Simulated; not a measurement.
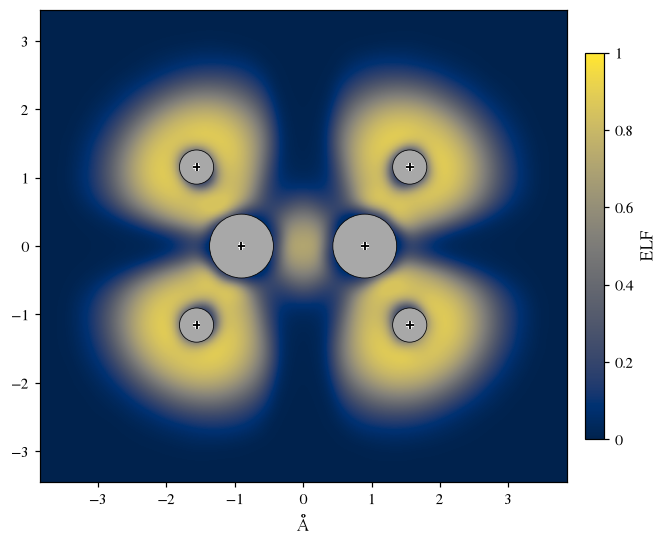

The electron localisation function on a plane through atoms (crosses mark nuclei in the plane; grey discs cover the cores).

Level of theory: RKS PBE0-D4/def2-TZVP.

Candidates:
A. C8H11In
B. C2H5Cu
C. B2F4H2

### Which system is this?

Candidate C: B2F4H2 on the plane of atoms F2, B1 and F3, which holds B and F. B–F (1.33 Å): the ELF peaks at about 0.85 between the atoms (a polar covalent bond). B–B (1.80 Å): the ELF peaks at about 0.70 between the atoms.

Time and hardware: 3 timed runs behind this (PBE0-D4/def2-TZVP single point) needed 1.6 to 11 s of wall time each, on 4 threads of Arm Neoverse V1 or Arm Neoverse V2. Shared hosts; development build.
